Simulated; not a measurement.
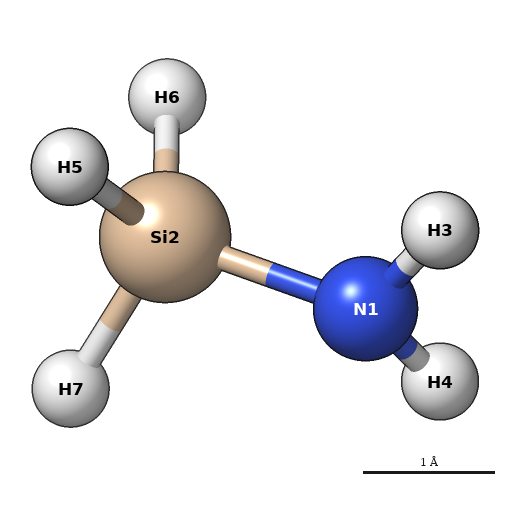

Atoms carry their numbers in the input. The geometry was computed by an optimisation with PBE0-D4/def2-TZVP.

What is the geometry at Si2?

Si2 has 4 neighbours (N1 at 1.72, H5 at 1.49, H6 at 1.49, H7 at 1.49 Å); the arrangement is tetrahedral.

Timing: the PBE0-D4/def2-TZVP relaxation behind this (7 atoms in its input) took 4.1 s of wall time on 4 threads of AMD EPYC 7R13. The host was shared, so the time is rough. The program was a development build.
